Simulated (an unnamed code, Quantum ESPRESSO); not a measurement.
# 1T-SiSe2, 1 layer against a metal electrode, part 2 of 5

Aim: potential against charge for 1T-SiSe2, 1 layer facing a metal electrode, and the capacitance that follows.

Quantum ESPRESSO 7.5; plane-wave DFT, LDA, GBRV ultrasoft pseudopotentials; geometry by the unnamed code with PAW datasets.

So far: Starting point; Geometry from the unnamed code.

**3. Self-consistent run: charge -0.032 e**

ESM with bc3 puts vacuum below and a metal electrode at the cell's upper end, z = c/2, which holds the counter charge and sets the zero of potential. tot_charge counts missing electrons, so a negative value adds electrons. The energies and forces that the log prints for charged cells are not used here.

Level of this step: plane-wave DFT, LDA, GBRV ultrasoft pseudopotentials (Quantum ESPRESSO 7.5).

Contents of q0.in:

```
&control
  prefix = 'q0'
  outdir = './out'
  pseudo_dir = './pseudo'
  calculation = 'scf'
  tprnfor = .true.
/
&system
  ibrav = 0
  nat = 3
  ntyp = 2
  ecutwfc = 40
  ecutrho = 200
  occupations = 'smearing'
  smearing = 'fd'
  degauss = 0.004
  assume_isolated = 'esm'
  esm_bc = 'bc3'
  tot_charge = -0.032
/
&electrons
  conv_thr = 1e-08
  mixing_beta = 0.4
  electron_maxstep = 120
  mixing_mode = 'local-TF'
/
ATOMIC_SPECIES
  Se  78.9710  se_lda_v1.uspp.F.UPF
  Si  28.0850  si_lda_v1.uspp.F.UPF
CELL_PARAMETERS angstrom
  3.50794888298888 -0.00000000000000 -0.00000000000000
  -1.75397444149444 3.03797284784562 0.00000000000000
  -0.00000000000000 0.00000000000000 17.80804977810000
ATOMIC_POSITIONS crystal
  Se  0.666666666667 0.333333333333 0.031629758678
  Si  0.000000000000 0.000000000000 0.112308874692
  Se  0.333333333333 0.666666666667 0.192987762603
K_POINTS automatic
  30 30 1 0 0 0
```

On the command line:

```bash
> OMP_NUM_THREADS=1 mpirun -n 4 pw.x -nk 4 -in q0.in > q0.out
```

The log of the run:

```text
Program PWSCF v.7.5 starts
[citation notice left out]

     Parallel version (MPI & OpenMP), running on       4 processor cores
     Number of MPI processes:                 4
     Threads/MPI process:                     1

     MPI processes distributed on     1 nodes
[...]
Current dimensions of program PWSCF are:
     Max number of different atomic species (ntypx) = 10
     Max number of k-points (npk) =  40000
     Max angular momentum in pseudopotentials (lmaxx) =  4
     Message from routine setup:
     using ibrav=0 with symmetry is DISCOURAGED, use correct ibrav instead

     K-points division:     npool     =       4
     Subspace diagonalization in iterative solution of the eigenvalue problem:
     a serial algorithm will be used

     G-vector sticks info
     --------------------
     sticks:   dense  smooth     PW     G-vecs:    dense   smooth      PW
     Sum         595     499    151                61105    43833    7293

     Using Slab Decomposition

     bravais-lattice index     =            0
     lattice parameter (alat)  =       6.6291  a.u.
     unit-cell volume          =    1280.7080 (a.u.)^3
     number of atoms/cell      =            3
     number of atomic types    =            2
     number of electrons       =        16.03
     number of Kohn-Sham states=           12
     kinetic-energy cutoff     =      40.0000  Ry
     charge density cutoff     =     200.0000  Ry
     scf convergence threshold =      1.0E-08
     mixing beta               =       0.4000
     number of iterations used =            8  local-TF  mixing
     Exchange-correlation= SLA  PZ   NOGX NOGC
                           (   1   1   0   0   0   0   0)

     Effective Screening Medium Method
     =================================
     Boundary Conditions: Vacuum-Slab-Metal
     total charge in unit cell        =  -0.0320
     grid points for fit at edges     =        4

     celldm(1)=   6.629063  celldm(2)=   0.000000  celldm(3)=   0.000000
     celldm(4)=   0.000000  celldm(5)=   0.000000  celldm(6)=   0.000000

     crystal axes: (cart. coord. in units of alat)
               a(1) = (   1.000000  -0.000000  -0.000000 )
               a(2) = (  -0.500000   0.866025   0.000000 )
               a(3) = (  -0.000000   0.000000   5.076485 )

     reciprocal axes: (cart. coord. in units 2 pi/alat)
               b(1) = (  1.000000  0.577350  0.000000 )
               b(2) = (  0.000000  1.154701  0.000000 )
               b(3) = (  0.000000  0.000000  0.196987 )

     PseudoPot. # 1 for Se read from file:
     ./pseudo/se_lda_v1.uspp.F.UPF
     Pseudo is Ultrasoft + core correction, Zval =  6.0
     Generated by new atomic code, or converted to UPF format
     Using radial grid of  877 points,  6 beta functions with:
                l(1) =   0
                l(2) =   0
                l(3) =   1
                l(4) =   1
                l(5) =   2
                l(6) =   2
     Q(r) pseudized with  8 coefficients,  rinner =    1.300   1.300   1.300
                                                       1.300   1.300

     PseudoPot. # 2 for Si read from file:
     ./pseudo/si_lda_v1.uspp.F.UPF
     Pseudo is Ultrasoft + core correction, Zval =  4.0
     Generated by new atomic code, or converted to UPF format
     Using radial grid of  899 points,  6 beta functions with:
                l(1) =   0
                l(2) =   0
                l(3) =   1
                l(4) =   1
                l(5) =   2
                l(6) =   2
     Q(r) pseudized with  8 coefficients,  rinner =    0.900   0.900   0.900
                                                       0.900   0.900

     atomic species   valence    mass     pseudopotential
     Se                6.00    78.97100     Se( 1.00)
     Si                4.00    28.08500     Si( 1.00)

      6 Sym. Ops. (no inversion) found

   Cartesian axes

     site n.     atom                  positions (alat units)
         1        Se     tau(   1) = (   0.5000000   0.2886751   0.1605680  )
         2        Si     tau(   2) = (   0.0000000   0.0000000   0.5701343  )
         3        Se     tau(   3) = (  -0.0000000   0.5773503   0.9796995  )

     number of k points=    91  Fermi-Dirac smearing, width (Ry)=  0.0040
                       cart. coord. in units 2pi/alat
        k(    1) = (   0.0000000   0.0000000   0.0000000), wk =   0.0022222
        k(    2) = (   0.0000000   0.0384900   0.0000000), wk =   0.0133333
        k(    3) = (   0.0000000   0.0769800   0.0000000), wk =   0.0133333
        k(    4) = (   0.0000000   0.1154701   0.0000000), wk =   0.0133333
        k(    5) = (   0.0000000   0.1539601   0.0000000), wk =   0.0133333
        k(    6) = (   0.0000000   0.1924501   0.0000000), wk =   0.0133333
        k(    7) = (   0.0000000   0.2309401   0.0000000), wk =   0.0133333
        k(    8) = (   0.0000000   0.2694301   0.0000000), wk =   0.0133333
        k(    9) = (   0.0000000   0.3079201   0.0000000), wk =   0.0133333
        k(   10) = (   0.0000000   0.3464102   0.0000000), wk =   0.0133333
[...]
k(   91) = (   0.3333333   0.5773503   0.0000000), wk =   0.0044444

     Dense  grid:    61105 G-vectors     FFT dimensions: (  30,  30, 160)

     Smooth grid:    43833 G-vectors     FFT dimensions: (  27,  27, 135)

     Initial potential from superposition of free atoms

     starting charge      15.9993, renormalised to      16.0320

     negative rho (up, down):  3.587E-04 0.000E+00
     Starting wfcs are   12 randomized atomic wfcs

     Self-consistent Calculation

     iteration #  1     ecut=    40.00 Ry     beta= 0.40
     Davidson diagonalization with overlap
     ethr =  1.00E-02,  avg # of iterations =  4.1

     Threshold (ethr) on eigenvalues was too large:
     Diagonalizing with lowered threshold

     Davidson diagonalization with overlap
     ethr =  6.30E-04,  avg # of iterations =  6.9

     negative rho (up, down):  3.916E-04 0.000E+00

     total energy              =     -96.06411347 Ry
     estimated scf accuracy    <       0.07433170 Ry

     iteration #  2     ecut=    40.00 Ry     beta= 0.40
[...]
negative rho (up, down):  9.346E-04 0.000E+00

[...]
total energy              =     -96.05851081 Ry
[...]
c_bands:  2 eigenvalues not converged
     c_bands:  1 eigenvalues not converged
     c_bands:  2 eigenvalues not converged
     c_bands:  3 eigenvalues not converged
     c_bands:  3 eigenvalues not converged
     c_bands:  3 eigenvalues not converged
     c_bands:  3 eigenvalues not converged
     c_bands:  3 eigenvalues not converged
[...]
negative rho (up, down):  4.996E-05 0.000E+00

[...]
total energy              =     -96.08705094 Ry
     estimated scf accuracy    <       0.00021134 Ry

     iteration #  9     ecut=    40.00 Ry     beta= 0.40
[...]
c_bands:  1 eigenvalues not converged
     c_bands:  2 eigenvalues not converged
     c_bands:  1 eigenvalues not converged
     c_bands:  1 eigenvalues not converged
     c_bands:  1 eigenvalues not converged
     c_bands:  1 eigenvalues not converged
     c_bands:  3 eigenvalues not converged
     c_bands:  3 eigenvalues not converged
     c_bands:  3 eigenvalues not converged
     c_bands:  2 eigenvalues not converged
[...]
negative rho (up, down):  6.298E-05 0.000E+00

[...]
total energy              =     -96.08720135 Ry
     estimated scf accuracy    <       0.00009719 Ry

     iteration # 10     ecut=    40.00 Ry     beta= 0.40
[...]
c_bands:  1 eigenvalues not converged
     c_bands:  1 eigenvalues not converged
     c_bands:  1 eigenvalues not converged
     c_bands:  2 eigenvalues not converged
     c_bands:  2 eigenvalues not converged
     c_bands:  2 eigenvalues not converged
     c_bands:  1 eigenvalues not converged
[...]
negative rho (up, down):  2.793E-05 0.000E+00

[...]
total energy              =     -96.08726791 Ry
     estimated scf accuracy    <       0.00042834 Ry

     iteration # 11     ecut=    40.00 Ry     beta= 0.40
[...]
c_bands:  1 eigenvalues not converged
     c_bands:  1 eigenvalues not converged
     c_bands:  1 eigenvalues not converged
     c_bands:  2 eigenvalues not converged
     c_bands:  2 eigenvalues not converged
     c_bands:  2 eigenvalues not converged
     c_bands:  1 eigenvalues not converged
[...]
negative rho (up, down):  5.818E-05 0.000E+00

[...]
total energy              =     -96.08728940 Ry
     estimated scf accuracy    <       0.00017841 Ry

     iteration # 12     ecut=    40.00 Ry     beta= 0.40
[...]
c_bands:  1 eigenvalues not converged
     c_bands:  1 eigenvalues not converged
     c_bands:  2 eigenvalues not converged
     c_bands:  1 eigenvalues not converged
     c_bands:  2 eigenvalues not converged
     c_bands:  2 eigenvalues not converged
[...]
negative rho (up, down):  1.609E-04 0.000E+00

[...]
total energy              =     -96.08728260 Ry
     estimated scf accuracy    <       0.00006668 Ry

     iteration # 13     ecut=    40.00 Ry     beta= 0.40
[...]
c_bands:  1 eigenvalues not converged
     c_bands:  1 eigenvalues not converged
[...]
negative rho (up, down):  4.729E-04 0.000E+00

[...]
total energy              =     -96.08725275 Ry
     estimated scf accuracy    <       0.00001659 Ry

     iteration # 14     ecut=    40.00 Ry     beta= 0.40
[...]
negative rho (up, down):  3.813E-04 0.000E+00

[...]
total energy              =     -96.08728643 Ry
     estimated scf accuracy    <       0.00000887 Ry

     iteration # 15     ecut=    40.00 Ry     beta= 0.40
[...]
negative rho (up, down):  4.506E-04 0.000E+00

[...]
total energy              =     -96.08727678 Ry
     estimated scf accuracy    <       0.00000357 Ry

     iteration # 16     ecut=    40.00 Ry     beta= 0.40
[...]
negative rho (up, down):  4.337E-04 0.000E+00

[...]
total energy              =     -96.08727601 Ry
     estimated scf accuracy    <       0.00000072 Ry

     iteration # 17     ecut=    40.00 Ry     beta= 0.40
[...]
c_bands:  1 eigenvalues not converged
[...]
negative rho (up, down):  4.065E-04 0.000E+00

[...]
total energy              =     -96.08727257 Ry
     estimated scf accuracy    <       0.00000022 Ry

     iteration # 18     ecut=    40.00 Ry     beta= 0.40
[...]
negative rho (up, down):  4.436E-04 0.000E+00

[...]
total energy              =     -96.08726283 Ry
     estimated scf accuracy    <       0.00000012 Ry

     iteration # 19     ecut=    40.00 Ry     beta= 0.40
[...]
negative rho (up, down):  4.620E-04 0.000E+00

[...]
total energy              =     -96.08726081 Ry
     estimated scf accuracy    <       0.00000016 Ry

     iteration # 20     ecut=    40.00 Ry     beta= 0.40
[...]
negative rho (up, down):  4.626E-04 0.000E+00

[...]
total energy              =     -96.08726155 Ry
     estimated scf accuracy    <       0.00000004 Ry

     iteration # 21     ecut=    40.00 Ry     beta= 0.40
[...]
negative rho (up, down):  4.616E-04 0.000E+00

[...]
End of self-consistent calculation

          k = 0.0000 0.0000 0.0000 (  5527 PWs)   bands (ev):

   -18.5044 -16.5744  -9.5968  -5.0662  -4.0879  -4.0879  -3.8920  -3.8920
    -1.5317  -0.2197   0.7115   0.7115

          k = 0.0000 0.0385 0.0000 (  5531 PWs)   bands (ev):

   -18.4902 -16.5647  -9.5922  -5.0606  -4.3366  -4.2225  -3.9072  -3.7920
    -1.4085  -0.1087   0.6488   0.7388

          k = 0.0000 0.0770 0.0000 (  5515 PWs)   bands (ev):

   -18.4478 -16.5358  -9.5798  -5.0560  -4.8102  -4.4435  -4.1007  -3.6732
    -1.1193   0.1237   0.5605   0.8200

          k = 0.0000 0.1155 0.0000 (  5503 PWs)   bands (ev):

   -18.3774 -16.4886  -9.5637  -5.4242  -4.9833  -4.6834  -4.4316  -3.5977
    -0.8366   0.1407   0.7656   0.9531

          k = 0.0000 0.1540 0.0000 (  5509 PWs)   bands (ev):

   -18.2798 -16.4245  -9.5521  -6.0121  -4.9487  -4.9275  -4.8227  -3.5706
    -0.7621   0.1414   1.0357   1.1302

          k = 0.0000 0.1925 0.0000 (  5509 PWs)   bands (ev):

   -18.1557 -16.3455  -9.5589  -6.5858  -5.2429  -5.1671  -4.8885  -3.5866
    -0.9508   0.3002   1.2480   1.3369

[...]
the Fermi energy is    -3.1373 ev

!    total energy              =     -96.08726200 Ry
     estimated scf accuracy    <          2.5E-09 Ry
     smearing contrib. (-TS)   =      -0.00022208 Ry
     internal energy E=F+TS    =     -96.08703992 Ry

     The total energy is F=E-TS. E is the sum of the following terms:
     one-electron contribution =   -1946.19059759 Ry
     hartree contribution      =     975.80450817 Ry
     xc contribution           =     -62.95379809 Ry
     ewald contribution        =     937.25284758 Ry

     convergence has been achieved in  21 iterations

     negative rho (up, down):  4.616E-04 0.000E+00

     Forces acting on atoms (cartesian axes, Ry/au):

     atom    1 type  1   force =     0.00000000    0.00000000    0.01550791
     atom    2 type  2   force =     0.00000000    0.00000000   -0.00248357
     atom    3 type  1   force =     0.00000000    0.00000000   -0.01270963

     Total force =     0.020204     Total SCF correction =     0.000044

[...]
=------------------------------------------------------------------------------=
   JOB DONE.
=------------------------------------------------------------------------------=
[...]
```

Numbers from this step:

- Fermi energy: -3.137 eV
- vacuum line at the lower end of the cell, over the Fermi level: 5.481 eV
- slope of the potential above: -0.5423 eV/Å
- vacuum line at the upper end of the cell, over the Fermi level: 3.137 eV

The potential energy, planar mean oscillates, so the rows of the table below give means over windows of 1 Å about each position, cut where the curve ends. Its maxima inside the range that stand out by 2 % of the span (Å: eV): 1.3: -5.39, 2.7: -5.41, 5.3: 4.86. Its minima: 0.6: -14.3, 2.0: -10.2, 3.5: -14.3.

Electrostatic potential energy of an electron; zero at the Fermi level. Potential energy, planar mean against z; means over each step:

```
z (Å)  potential energy, planar mean (eV)
   -8                                5.48
   -7                                5.48
   -6                                5.48
   -5                                5.48
   -4                                5.48
   -3                                5.48
   -2                                5.45
   -1                                4.80
    0                               -4.41
    1                               -9.50
    2                               -8.66
    3                               -9.53
    4                               -4.48
    5                                4.49
    6                                4.67
    7                                4.17
    8                                3.63
```

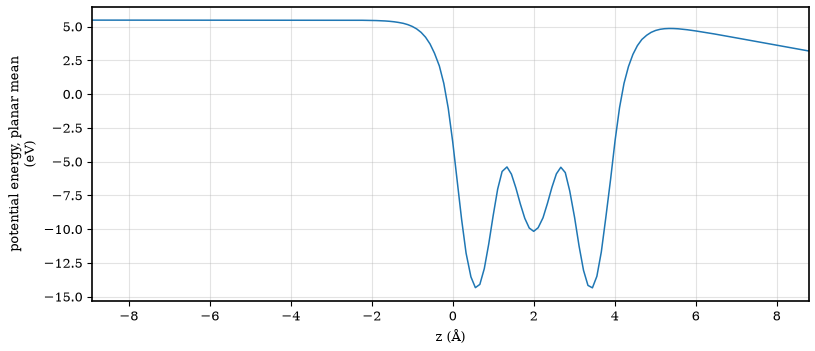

Potential energy, planar mean, plotted against z.

The run needed 21 iterations to bring the estimated error under 1e-08 Ry.

Inside the slab this potential holds the local part of the pseudopotentials, which can be repulsive at the nuclei; only its value in the vacuum has a meaning of its own.

Gauss's law asks for a slope of 180.95 q/A = -0.543 eV/Å in the gap; the run gives -0.542.

**4. SCF with pw.x: charge -0.016 e**

The charge is stepped; where the run before has converged, its density is the start.

q1.in, as its differences from the input of step 3:

```diff
@@ -1,3 +1,3 @@
 &control
-  prefix = 'q0'
+  prefix = 'q1'
   outdir = './out'
@@ -18,3 +18,3 @@
   esm_bc = 'bc3'
-  tot_charge = -0.032
+  tot_charge = -0.016
 /
@@ -25,2 +25,3 @@
   mixing_mode = 'local-TF'
+  startingpot = 'file'
 /
```

On the command line:

```bash
> cp -r out/q0.save out/q1.save
> OMP_NUM_THREADS=1 mpirun -n 4 pw.x -nk 4 -in q1.in > q1.out
```

The log of the run:

```text
[banner, memory and clock lines left out]
Program PWSCF v.7.5 starts
[...]
Message from routine setup:
[...]
number of electrons       =        16.02
     number of Kohn-Sham states=           12
     kinetic-energy cutoff     =      40.0000  Ry
     charge density cutoff     =     200.0000  Ry
[...]
number of k points=    91  Fermi-Dirac smearing, width (Ry)=  0.0040
[...]
Dense  grid:    61105 G-vectors     FFT dimensions: (  30,  30, 160)
[...]
The initial density is read from file :
[...]
negative rho (up, down):  4.612E-04 0.000E+00
     Starting wfcs are   12 randomized atomic wfcs
[...]
negative rho (up, down):  4.067E-04 0.000E+00
[...]
estimated scf accuracy    <       0.00926974 Ry
[...]
negative rho (up, down):  3.991E-04 0.000E+00
[...]
estimated scf accuracy    <       0.00549992 Ry
[...]
negative rho (up, down):  2.793E-04 0.000E+00
[...]
estimated scf accuracy    <       0.00034653 Ry
[...]
negative rho (up, down):  2.625E-04 0.000E+00
[...]
estimated scf accuracy    <       0.00046088 Ry
[...]
negative rho (up, down):  1.815E-04 0.000E+00
[...]
estimated scf accuracy    <       0.00021802 Ry
[...]
negative rho (up, down):  1.792E-04 0.000E+00
[...]
estimated scf accuracy    <       0.00012545 Ry
[...]
negative rho (up, down):  1.859E-04 0.000E+00
[...]
estimated scf accuracy    <       0.00004396 Ry
[...]
negative rho (up, down):  2.608E-04 0.000E+00
[...]
estimated scf accuracy    <       0.00002202 Ry
[...]
negative rho (up, down):  3.466E-04 0.000E+00
[...]
estimated scf accuracy    <       0.00000806 Ry
[...]
negative rho (up, down):  3.333E-04 0.000E+00
[...]
estimated scf accuracy    <       0.00002023 Ry
[...]
negative rho (up, down):  3.781E-04 0.000E+00
[...]
estimated scf accuracy    <       0.00001046 Ry
[...]
negative rho (up, down):  4.072E-04 0.000E+00
[...]
estimated scf accuracy    <       0.00000711 Ry
[...]
negative rho (up, down):  4.534E-04 0.000E+00
[...]
estimated scf accuracy    <       0.00000074 Ry
[...]
negative rho (up, down):  4.410E-04 0.000E+00
[...]
estimated scf accuracy    <       0.00000179 Ry
[...]
negative rho (up, down):  4.467E-04 0.000E+00
[...]
estimated scf accuracy    <       0.00000031 Ry
[...]
negative rho (up, down):  4.664E-04 0.000E+00
[...]
estimated scf accuracy    <       0.00000013 Ry
[...]
negative rho (up, down):  4.698E-04 0.000E+00
[...]
estimated scf accuracy    <       0.00000004 Ry
[...]
negative rho (up, down):  4.718E-04 0.000E+00
[...]
estimated scf accuracy    <       0.00000001 Ry
[...]
negative rho (up, down):  4.740E-04 0.000E+00
[...]
the Fermi energy is    -4.3528 ev
!    total energy              =     -96.08285019 Ry
     estimated scf accuracy    <          2.2E-09 Ry
     smearing contrib. (-TS)   =      -0.00015445 Ry
     internal energy E=F+TS    =     -96.08269574 Ry
[...]
one-electron contribution =   -1944.82881408 Ry
     hartree contribution      =     974.43886675 Ry
     xc contribution           =     -62.94559599 Ry
     ewald contribution        =     937.25284758 Ry
     convergence has been achieved in  19 iterations
     negative rho (up, down):  4.740E-04 0.000E+00
[...]
Total force =     0.019750     Total SCF correction =     0.000125
[...]
```

This step gave:

| Item | Value |
| --- | --- |
| Fermi energy | -4.353 eV |
| vacuum line at the lower end of the cell, over the Fermi level | 5.532 eV |
| slope of the potential above | -0.2711 eV/Å |
| vacuum line at the upper end of the cell, over the Fermi level | 4.353 eV |

The electrode's potential over the Fermi level goes from 3.137 to 4.353 eV, the far face's from 5.481 to 5.532 eV.

(Part 2 of 5 ends here.)

[Logs are printed without paths, hosts, clocks, repeated set-up lines and the standing remarks that a program may print on its own settings, such as how far it seeks lower states.]

[Hosts, paths, dates, database ids (printed as entryN), source tags and the programs' standing remarks are cut or masked in the printed files.]

[Maps of the electrostatic potential energy from the unnamed code leave out the sawtooth potential of an applied field or a dipole correction, so their vacuum need not be flat; planar profiles and work functions include it.]
